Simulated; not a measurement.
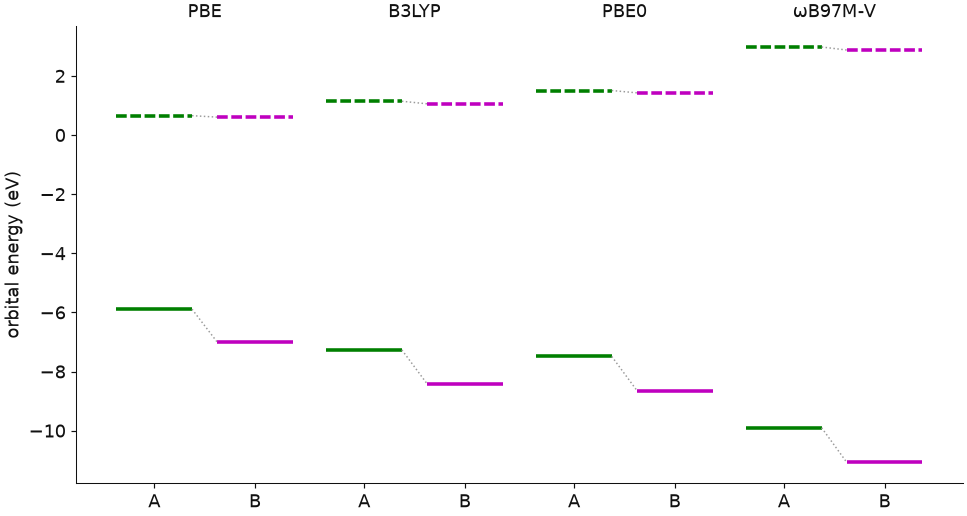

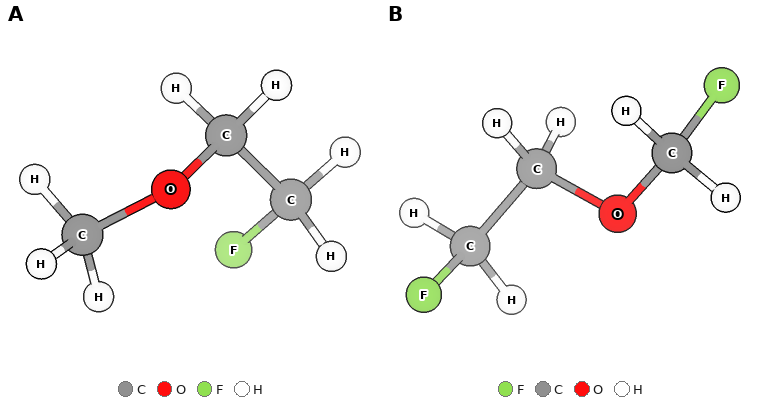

One change: A, C₃H₇FO (SMILES COCCF), becomes B, C₃H₆F₂O (SMILES FCCOCF). H on C is replaced by F. HOMO (solid) and LUMO (dashed) computed in def2-TZVPP at PBE0-D4/def2-TZVP geometries, both minima by their frequencies, gas phase. Empty levels above zero depend strongly on the basis.

**What does the change do to HOMO and LUMO?**

PBE: the HOMO falls by 1.11 eV, the LUMO falls by 0.05 eV, and the separation goes from 6.55 to 7.61 eV. B3LYP: the HOMO falls by 1.15 eV, the LUMO falls by 0.09 eV, and the separation goes from 8.41 to 9.47 eV. PBE0: the HOMO falls by 1.16 eV, the LUMO falls by 0.08 eV, and the separation goes from 9.00 to 10.07 eV. ωB97M-V: the HOMO falls by 1.17 eV, the LUMO falls by 0.10 eV, and the separation goes from 12.88 to 13.95 eV.

**Do the functionals agree on the effect?**

They agree on the direction for both levels; the HOMO shift lies between −1.17 and −1.11 eV and the LUMO shift between −0.10 and −0.05 eV, while the separations themselves differ by up to 6.3 eV between functionals.

Known limits of this run: one conformer of each flexible molecule.
